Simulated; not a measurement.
# CoSi2/CaF2/CoSi2: conductance against the thickness of the layer, part 6 of 6

Wanted: T(E), the conductance and its decay constant for CoSi2/CaF2/CoSi2. Both electrodes are CoSi2 fluorite(111); the barrier is CaF2 fluorite(111) (whole trilayers). In the first transport cell, after relaxation, the nearest pair of electrode and barrier is Si–F at 3.02 Å, along the normal, too long for a bond, at the lower face and Si–F at 3.02 Å, along the normal, too long for a bond, at the upper one. A gap without bonds adds to the barrier. All share a net of side 3.79 Å, which strains the lower electrode by +0.0 % and the barrier by -2.7 %, against typed lattice constants near PBE's. The first steps treat the bulk electrodes alone.

PBE DFT, plane waves, PAW files (the session's first sound run).

So far, transmission at the Fermi level (a spin, zone mean): step 4 (T(E) of the junction) 5.1e-8; step 5 (conductance, atomic planes in the barrier 6, gap between the electrodes 11.01 Å) 4.7e-6; step 6 (conductance, 61 atoms) 5.1e-8. Also channels of the lower lead: step 4 1.27; step 6 1.31.

## 8. Conductance, atomic planes in the barrier 18, gap between the electrodes 24.08 Å

Level of this step: PBE DFT, plane waves, PAW files; ballistic transmission by layer matching between semi-infinite leads.

System of this step: CoSi2/CaF2/CoSi2. The cell holds 70 atoms: 18 Co, 34 Si, 12 F and 6 Ca. Its edges and angles: a = 3.790 Å, b = 3.790 Å, c = 88.893 Å, α = 90.0°, β = 90.0°, γ = 120.0°. Regions: left electrode, 26 atoms (9 Co and 17 Si); barrier, 18 atoms (12 F and 6 Ca); right electrode, 26 atoms (17 Si and 9 Co). Vacuum lies along c.

Barrier layers are added or taken out in the middle, and the relaxed faces stay.

File input.yaml:

```yaml
crystal:
  lattice:
    - [3.79, 0.0, 0.0]
    - [-1.895, 3.2822362803, 0.0]
    - [0.0, 0.0, 88.8928214716]
  atoms:
    - { symbol: Co, position: [0.66666667, 0.33333333, 0.0787465161] }
    - { symbol: Si, position: [0.0, 0.0, 0.0874201353] }
    - { symbol: Si, position: [0.66666667, 0.33333333, 0.1048522875] }
    - { symbol: Co, position: [0.0, 0.0, 0.1135259066] }
    - { symbol: Si, position: [0.33333333, 0.66666667, 0.1221995258] }
    - { symbol: Si, position: [0.0, 0.0, 0.139631678] }
    - { symbol: Co, position: [0.33333333, 0.66666667, 0.1483052971] }
    - { symbol: Si, position: [0.66666667, 0.33333333, 0.1569789163] }
    - { symbol: Si, position: [0.33333333, 0.66666667, 0.1744110685] }
    - { symbol: Co, position: [0.66666667, 0.33333333, 0.1830846876] }
    - { symbol: Si, position: [0.0, 0.0, 0.1917583068] }
    - { symbol: Si, position: [0.66666667, 0.33333333, 0.209190459] }
    - { symbol: Co, position: [0.0, 0.0, 0.2178640782] }
    - { symbol: Si, position: [0.33333333, 0.66666667, 0.2265376973] }
    - { symbol: Si, position: [0.0, 0.0, 0.2439698495] }
    - { symbol: Co, position: [0.33333333, 0.66666667, 0.2526434687] }
    - { symbol: Si, position: [0.66666667, 0.33333333, 0.2613170878] }
    - { symbol: Si, position: [0.33333333, 0.66666667, 0.27874924] }
    - { symbol: Co, position: [0.66666667, 0.33333333, 0.2874228592] }
    - { symbol: Si, position: [0.0, 0.0, 0.2960964783] }
    - { symbol: Si, position: [0.66666667, 0.33333333, 0.3135286305] }
    - { symbol: Co, position: [0.0, 0.0, 0.3222022497] }
    - { symbol: Si, position: [0.33333333, 0.66666667, 0.3308758688] }
    - { symbol: Si, position: [0.0, 0.0, 0.3483080211] }
    - { symbol: Co, position: [0.33333333, 0.66666667, 0.3569816402] }
    - { symbol: Si, position: [0.66666667, 0.33333333, 0.3645301107] }
    - { symbol: F, position: [0.66666667, 0.33333333, 0.398526506] }
    - { symbol: Ca, position: [0.0, 0.0, 0.4080904696] }
    - { symbol: F, position: [0.33333333, 0.66666667, 0.4175591589] }
    - { symbol: F, position: [0.0, 0.0, 0.4353973366] }
    - { symbol: Ca, position: [0.33333333, 0.66666667, 0.4448586927] }
    - { symbol: F, position: [0.66666667, 0.33333333, 0.4543200127] }
    - { symbol: F, position: [0.33333333, 0.66666667, 0.4721582097] }
    - { symbol: Ca, position: [0.66666667, 0.33333333, 0.4816195657] }
    - { symbol: F, position: [0.0, 0.0, 0.4910808858] }
    - { symbol: F, position: [0.66666667, 0.33333333, 0.5089190827] }
    - { symbol: Ca, position: [0.0, 0.0, 0.5183804388] }
    - { symbol: F, position: [0.33333333, 0.66666667, 0.5278417589] }
    - { symbol: F, position: [0.0, 0.0, 0.5456799558] }
    - { symbol: Ca, position: [0.33333333, 0.66666667, 0.5551413119] }
    - { symbol: F, position: [0.66666667, 0.33333333, 0.5646026319] }
    - { symbol: F, position: [0.33333333, 0.66666667, 0.5824408289] }
    - { symbol: Ca, position: [0.66666667, 0.33333333, 0.5919095015] }
    - { symbol: F, position: [0.0, 0.0, 0.6014734818] }
    - { symbol: Si, position: [0.0, 0.0, 0.6354698887] }
    - { symbol: Co, position: [0.33333333, 0.66666667, 0.6430183598] }
    - { symbol: Si, position: [0.66666667, 0.33333333, 0.6516919789] }
    - { symbol: Si, position: [0.33333333, 0.66666667, 0.6691241312] }
    - { symbol: Co, position: [0.66666667, 0.33333333, 0.6777977503] }
    - { symbol: Si, position: [0.0, 0.0, 0.6864713695] }
    - { symbol: Si, position: [0.66666667, 0.33333333, 0.7039035217] }
    - { symbol: Co, position: [0.0, 0.0, 0.7125771408] }
    - { symbol: Si, position: [0.33333333, 0.66666667, 0.72125076] }
    - { symbol: Si, position: [0.0, 0.0, 0.7386829122] }
    - { symbol: Co, position: [0.33333333, 0.66666667, 0.7473565313] }
    - { symbol: Si, position: [0.66666667, 0.33333333, 0.7560301505] }
    - { symbol: Si, position: [0.33333333, 0.66666667, 0.7734623027] }
    - { symbol: Co, position: [0.66666667, 0.33333333, 0.7821359218] }
    - { symbol: Si, position: [0.0, 0.0, 0.790809541] }
    - { symbol: Si, position: [0.66666667, 0.33333333, 0.8082416932] }
    - { symbol: Co, position: [0.0, 0.0, 0.8169153124] }
    - { symbol: Si, position: [0.33333333, 0.66666667, 0.8255889315] }
    - { symbol: Si, position: [0.0, 0.0, 0.8430210837] }
    - { symbol: Co, position: [0.33333333, 0.66666667, 0.8516947029] }
    - { symbol: Si, position: [0.66666667, 0.33333333, 0.860368322] }
    - { symbol: Si, position: [0.33333333, 0.66666667, 0.8778004742] }
    - { symbol: Co, position: [0.66666667, 0.33333333, 0.8864740934] }
    - { symbol: Si, position: [0.0, 0.0, 0.8951477125] }
    - { symbol: Si, position: [0.66666667, 0.33333333, 0.9125798647] }
    - { symbol: Co, position: [0.0, 0.0, 0.9212534839] }
kpoints:
  mp_grid: { grid: [8, 8, 1] }
scf:
  occupations: { method: fermi_dirac, width: 0.1 }
  max_iter: 150
hamiltonian:
  xc: pbe
output:
  transmission:
    kmesh: [24, 24]
    e_range: [-0.26, 0.27]
    de: 0.0375
    leads: [[11, 14], [56, 59]]
```

Command:

```
> dft run input.yaml --threads 8 --pin off --max-ram 24576MiB --backend cpu --events-out ev --progress --plain --runs-dir out
```

Numbers of over 12 decimals in the logs are rounded to 6 here.

What it wrote:

```text
[...]
Crystal: 70 atoms, lattice volume = 1105.798 Å³
Basis set: ecut = 420 eV, 21693 PW (Γ)
Bands: 363, of which v1, the nominal top of the filled ones, is band 293 counted from 1 (292 counted from 0)
Symmetry: 12 space group operations
[...]
k-points: 10 of 64
[...]
channels       : 1.307292e0 a spin
[...]
slowest decay  : 0.0876 /Å at (0.3333, 0.2083)
[...]
filled         : 11.0 meV over the level at which it is neutral
    channels       : 1.307292e0 a spin
[...]
slowest decay  : 0.0876 /Å at (0.3333, 0.2083)
  junction   : crystal 0 to crystal 1, 20.91 to 67.98 Å
    transmission   : 3.730147e-13 a spin
[...]
resistance     : 4.2980e9 Ω µm² beyond half of each lead's own
[key lines of the parts left out:]
SCF converged after 12 iterations
Free energy (F): -134545.143818 eV
Fermi energy:    8.613122 eV
```

It took 4 min on 8 threads of Arm Neoverse V1, shared host; peak memory 14 GiB.

One spin. The transmission, zone mean by energy, zero at the Fermi level:

```csv
energy (eV),"transmission, zone mean"
-0.260,2.2e-13
-0.223,2.4e-13
-0.185,2.6e-13
-0.147,2.8e-13
-0.110,3.0e-13
-0.072,3.2e-13
-0.035,3.5e-13
0.003,3.7e-13
0.040,4.0e-13
0.077,4.4e-13
0.115,4.7e-13
0.152,5.1e-13
0.190,5.6e-13
0.228,6.0e-13
0.265,6.6e-13
```

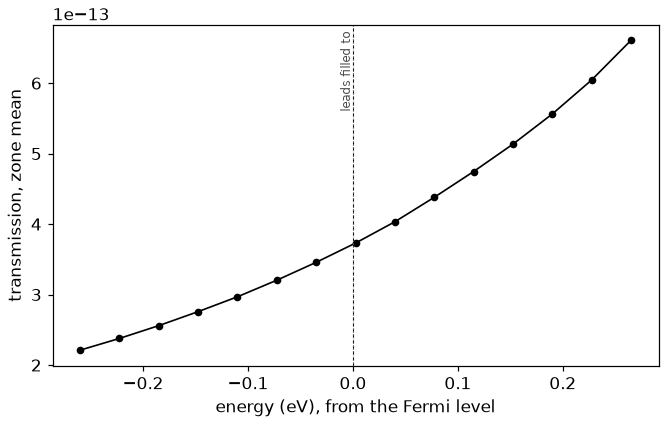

Transmission, zone mean against energy.

G = 233 S/m² (1/G = 4.3e9 Ω µm²), 4.3e-4 times the step before of this kind. The largest error estimate is 13 %, from the mesh across the current. In the worse lead the potential repeats within 6.9 meV, which the program lets pass.

## 9. Conductance, atomic planes in the barrier 21, gap between the electrodes 27.35 Å

System of this step: CoSi2/CaF2/CoSi2. The cell holds 73 atoms: 18 Co, 34 Si, 14 F and 7 Ca. Cell: a = 3.790 Å, b = 3.790 Å, c = 92.161 Å, α = 90.0°, β = 90.0°, γ = 120.0°. Regions: left electrode, 26 atoms (9 Co and 17 Si); barrier, 21 atoms (14 F and 7 Ca); right electrode, 26 atoms (17 Si and 9 Co). Vacuum lies along c.

Barrier layers are added or taken out in the middle, and the relaxed faces stay.

File input.yaml:

```yaml
crystal:
  lattice:
    - [3.79, 0.0, 0.0]
    - [-1.895, 3.2822362803, 0.0]
    - [0.0, 0.0, 92.1605991982]
  atoms:
    - { symbol: Co, position: [0.66666667, 0.33333333, 0.0759543673] }
    - { symbol: Si, position: [0.0, 0.0, 0.0843204422] }
    - { symbol: Si, position: [0.66666667, 0.33333333, 0.1011344952] }
    - { symbol: Co, position: [0.0, 0.0, 0.1095005701] }
    - { symbol: Si, position: [0.33333333, 0.66666667, 0.117866645] }
    - { symbol: Si, position: [0.0, 0.0, 0.134680698] }
    - { symbol: Co, position: [0.33333333, 0.66666667, 0.1430467729] }
    - { symbol: Si, position: [0.66666667, 0.33333333, 0.1514128478] }
    - { symbol: Si, position: [0.33333333, 0.66666667, 0.1682269008] }
    - { symbol: Co, position: [0.66666667, 0.33333333, 0.1765929757] }
    - { symbol: Si, position: [0.0, 0.0, 0.1849590506] }
    - { symbol: Si, position: [0.66666667, 0.33333333, 0.2017731036] }
    - { symbol: Co, position: [0.0, 0.0, 0.2101391785] }
    - { symbol: Si, position: [0.33333333, 0.66666667, 0.2185052534] }
    - { symbol: Si, position: [0.0, 0.0, 0.2353193064] }
    - { symbol: Co, position: [0.33333333, 0.66666667, 0.2436853813] }
    - { symbol: Si, position: [0.66666667, 0.33333333, 0.2520514562] }
    - { symbol: Si, position: [0.33333333, 0.66666667, 0.2688655092] }
    - { symbol: Co, position: [0.66666667, 0.33333333, 0.2772315841] }
    - { symbol: Si, position: [0.0, 0.0, 0.285597659] }
    - { symbol: Si, position: [0.66666667, 0.33333333, 0.302411712] }
    - { symbol: Co, position: [0.0, 0.0, 0.3107777869] }
    - { symbol: Si, position: [0.33333333, 0.66666667, 0.3191438618] }
    - { symbol: Si, position: [0.0, 0.0, 0.3359579148] }
    - { symbol: Co, position: [0.33333333, 0.66666667, 0.3443239897] }
    - { symbol: Si, position: [0.66666667, 0.33333333, 0.3516048109] }
    - { symbol: F, position: [0.66666667, 0.33333333, 0.3843957815] }
    - { symbol: Ca, position: [0.0, 0.0, 0.3936206315] }
    - { symbol: F, position: [0.33333333, 0.66666667, 0.4027535854] }
    - { symbol: F, position: [0.0, 0.0, 0.4199592673] }
    - { symbol: Ca, position: [0.33333333, 0.66666667, 0.429085148] }
    - { symbol: F, position: [0.66666667, 0.33333333, 0.438210994] }
    - { symbol: F, position: [0.33333333, 0.66666667, 0.4554166944] }
    - { symbol: Ca, position: [0.66666667, 0.33333333, 0.4645425751] }
    - { symbol: F, position: [0.0, 0.0, 0.4736684211] }
    - { symbol: F, position: [0.66666667, 0.33333333, 0.4908741215] }
    - { symbol: Ca, position: [0.0, 0.0, 0.5000000022] }
    - { symbol: F, position: [0.33333333, 0.66666667, 0.5091258482] }
    - { symbol: F, position: [0.0, 0.0, 0.5263315485] }
    - { symbol: Ca, position: [0.33333333, 0.66666667, 0.5354574293] }
    - { symbol: F, position: [0.66666667, 0.33333333, 0.5445832753] }
    - { symbol: F, position: [0.33333333, 0.66666667, 0.5617889756] }
    - { symbol: Ca, position: [0.66666667, 0.33333333, 0.5709148564] }
    - { symbol: F, position: [0.0, 0.0, 0.5800407024] }
    - { symbol: F, position: [0.66666667, 0.33333333, 0.5972464027] }
    - { symbol: Ca, position: [0.0, 0.0, 0.6063793406] }
    - { symbol: F, position: [0.33333333, 0.66666667, 0.6156042068] }
    - { symbol: Si, position: [0.33333333, 0.66666667, 0.6483951886] }
    - { symbol: Co, position: [0.66666667, 0.33333333, 0.6556760103] }
    - { symbol: Si, position: [0.0, 0.0, 0.6640420852] }
    - { symbol: Si, position: [0.66666667, 0.33333333, 0.6808561382] }
    - { symbol: Co, position: [0.0, 0.0, 0.6892222131] }
    - { symbol: Si, position: [0.33333333, 0.66666667, 0.697588288] }
    - { symbol: Si, position: [0.0, 0.0, 0.714402341] }
    - { symbol: Co, position: [0.33333333, 0.66666667, 0.7227684159] }
    - { symbol: Si, position: [0.66666667, 0.33333333, 0.7311344908] }
    - { symbol: Si, position: [0.33333333, 0.66666667, 0.7479485438] }
    - { symbol: Co, position: [0.66666667, 0.33333333, 0.7563146187] }
    - { symbol: Si, position: [0.0, 0.0, 0.7646806936] }
    - { symbol: Si, position: [0.66666667, 0.33333333, 0.7814947466] }
    - { symbol: Co, position: [0.0, 0.0, 0.7898608215] }
    - { symbol: Si, position: [0.33333333, 0.66666667, 0.7982268964] }
    - { symbol: Si, position: [0.0, 0.0, 0.8150409494] }
    - { symbol: Co, position: [0.33333333, 0.66666667, 0.8234070243] }
    - { symbol: Si, position: [0.66666667, 0.33333333, 0.8317730992] }
    - { symbol: Si, position: [0.33333333, 0.66666667, 0.8485871522] }
    - { symbol: Co, position: [0.66666667, 0.33333333, 0.8569532271] }
    - { symbol: Si, position: [0.0, 0.0, 0.865319302] }
    - { symbol: Si, position: [0.66666667, 0.33333333, 0.882133355] }
    - { symbol: Co, position: [0.0, 0.0, 0.8904994299] }
    - { symbol: Si, position: [0.33333333, 0.66666667, 0.8988655048] }
    - { symbol: Si, position: [0.0, 0.0, 0.9156795578] }
    - { symbol: Co, position: [0.33333333, 0.66666667, 0.9240456327] }
kpoints:
  mp_grid: { grid: [8, 8, 1] }
scf:
  occupations: { method: fermi_dirac, width: 0.1 }
  max_iter: 150
hamiltonian:
  xc: pbe
output:
  transmission:
    kmesh: [24, 24]
    e_range: [-0.26, 0.27]
    de: 0.0375
    leads: [[11, 14], [59, 62]]
```

What it wrote:

```text
[...]
Crystal: 73 atoms, lattice volume = 1146.448 Å³
Basis set: ecut = 420 eV, 22473 PW (Γ)
Bands: 378, of which v1, the nominal top of the filled ones, is band 305 counted from 1 (304 counted from 0)
Symmetry: 12 space group operations
[...]
k-points: 10 of 64
[...]
channels       : 1.307292e0 a spin
[...]
slowest decay  : 0.0876 /Å at (0.3333, 0.2083)
[...]
filled         : 11.0 meV over the level at which it is neutral
    channels       : 1.307292e0 a spin
[...]
slowest decay  : 0.0876 /Å at (0.3333, 0.2083)
  junction   : crystal 0 to crystal 1, 20.91 to 71.25 Å
    transmission   : 8.706259e-15 a spin
[...]
resistance     : 1.8418e11 Ω µm² beyond half of each lead's own
[key lines of the parts left out:]
SCF converged after 12 iterations
Free energy (F): -137984.928984 eV
Fermi energy:    8.564182 eV
```

Wall time 4.1 min (8 threads); peak memory 14 GiB.

One spin. Transmission, zone mean against energy, zero at the Fermi level:

```csv
energy (eV),"transmission, zone mean"
-0.260,4.9e-15
-0.223,5.3e-15
-0.185,5.8e-15
-0.147,6.2e-15
-0.110,6.8e-15
-0.072,7.4e-15
-0.035,8.0e-15
0.003,8.7e-15
0.040,9.5e-15
0.077,1.0e-14
0.115,1.1e-14
0.152,1.2e-14
0.190,1.4e-14
0.228,1.5e-14
0.265,1.6e-14
```

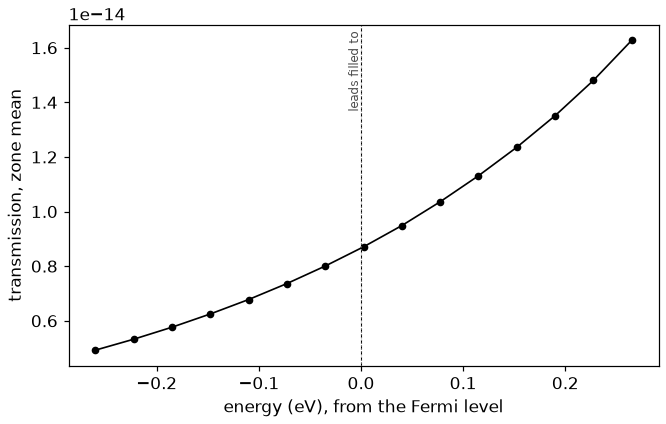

Transmission, zone mean against energy.

G = 5.43 S/m² (1/G = 1.8e11 Ω µm²), 0.023 times the step before of this kind. The largest error estimate is 16 %, from the mesh across the current. In the worse lead the potential repeats within 6.9 meV, which the program lets pass.

## 10. Comparing the runs

Times are for 8 threads of Arm Neoverse V1, shared host. The series side by side:

```csv
no.,gap between the electrodes (Å),junction conductance (S/m²),resistance-area product beyond the leads (Ω um²),time,memory (GiB)
1,11.01,3.13e9,319.2,3.1 min,11
2,14.28,33024000,30281,3.3 min,12
3,17.55,540040,1851700,3.3 min,13
4,24.08,232.7,4.30e9,4 min,14
5,27.35,5.429,1.84e11,4.1 min,14
```

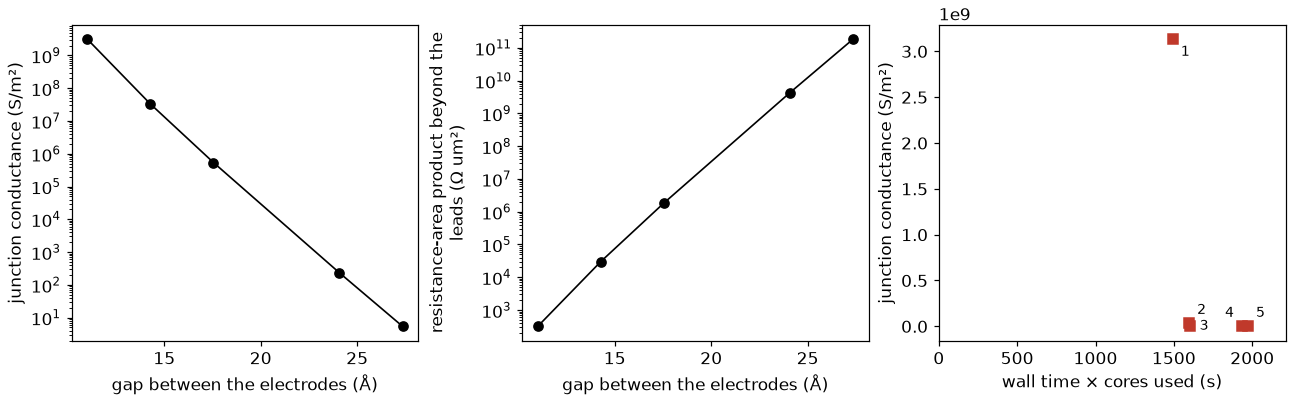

The series as plots; the last panel sets the first result against cost, with the runs numbered as in the table.

The runs together. The transmission, zone mean by energy, zero at the Fermi level:

```csv
energy (eV),11.01,14.28,17.55,24.08,27.35
-0.260,5.3e-6,4.1e-8,5.7e-10,2.2e-13,4.9e-15
-0.223,5.6e-6,4.4e-8,6.1e-10,2.4e-13,5.3e-15
-0.185,5.9e-6,4.7e-8,6.4e-10,2.6e-13,5.8e-15
-0.147,5.6e-6,4.8e-8,6.9e-10,2.8e-13,6.2e-15
-0.110,5.4e-6,4.8e-8,7.2e-10,3.0e-13,6.8e-15
-0.072,5.4e-6,5.0e-8,7.7e-10,3.2e-13,7.4e-15
-0.035,5.3e-6,5.1e-8,8.2e-10,3.5e-13,8.0e-15
0.003,4.7e-6,5.1e-8,8.6e-10,3.7e-13,8.7e-15
0.040,4.3e-6,5.3e-8,9.1e-10,4.0e-13,9.5e-15
0.077,4.7e-6,5.8e-8,9.9e-10,4.4e-13,1.0e-14
0.115,4.7e-6,6.1e-8,1.1e-9,4.7e-13,1.1e-14
0.152,4.4e-6,6.2e-8,1.1e-9,5.1e-13,1.2e-14
0.190,4.2e-6,6.3e-8,1.2e-9,5.6e-13,1.4e-14
0.228,4.2e-6,6.5e-8,1.2e-9,6.0e-13,1.5e-14
0.265,4.5e-6,7.1e-8,1.3e-9,6.6e-13,1.6e-14
```

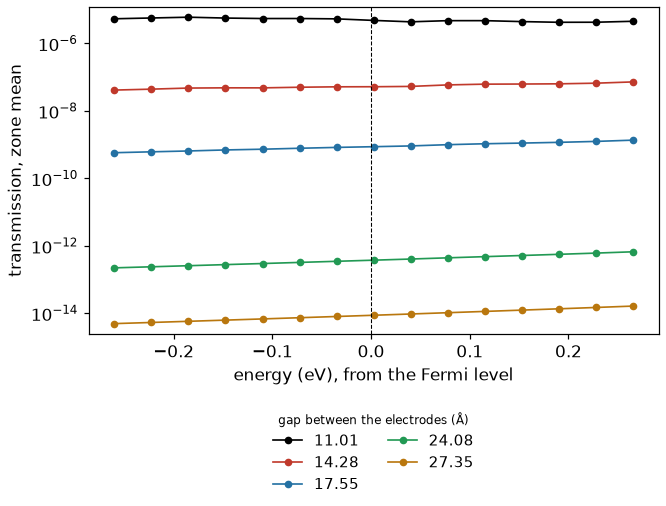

Transmission, zone mean against energy.

## 11. Fit against thickness

This step: Fit of the logarithm of the conductance against the barrier's thickness, from PBE DFT, plane waves, PAW files.

No new run: the logarithm is fitted against the thickness.

This step gave:

```yaml
decay_constant_of_the_conductance: 1.23 Å⁻¹
r_m_s_misfit_of_ln_g: 0.24
```

From the end points alone, β = ln(3.13e+09 / 5.43) / 16.34 Å = 20.17 / 16.34 Å = 1.23 Å⁻¹. One end point carries an error estimate of 70 %; a factor of 1.7 on it would move β by 0.03 Å⁻¹.

## 12. Summary of results

```yaml
1_g_at_11p0_a_gap: 319 Ω um²
1_g_at_27p4_a_gap: 1.8e11 Ω um²
decay_constant_beta: 1.23 Å⁻¹
```

What this shows: A fit of ln G against d gives β = 1.2 Å⁻¹, and step by step the slopes are 1.39, 1.26, 1.19 and 1.15 Å⁻¹. They differ by more than a fifth, so the fit is an average; how much of this is a real bend and how much error of the runs wasn't traced. At the Fermi level the layers of the barrier in the wide-window run (9 planes) hold from 2.9e-5 to 0.013 states an eV and atom. For band edges and narrow resonances between the energies solved the program's estimate reaches 24 %, so such features can't be ruled out. The program's largest other error estimate on these conductances is 493 %, from the leads' potential steps, in the run that gave 3.3e7 S/m², so that value may be off by a large factor, and what is derived from it shares the doubt. No spin-orbit coupling, phonons, disorder or image charges enter; the interfaces are ordered, one cell wide and lattice-matched by strain. Semilocal gaps are too small, which can bring a band edge of the barrier nearer to the Fermi level than it is.

[Logs are printed without paths, hosts, clocks, repeated set-up lines and the standing remarks that a program may print on its own settings, such as how far it seeks lower states.]

[Hosts, paths, dates, database ids (printed as entryN), source tags and the programs' standing remarks are cut or masked in the printed files.]
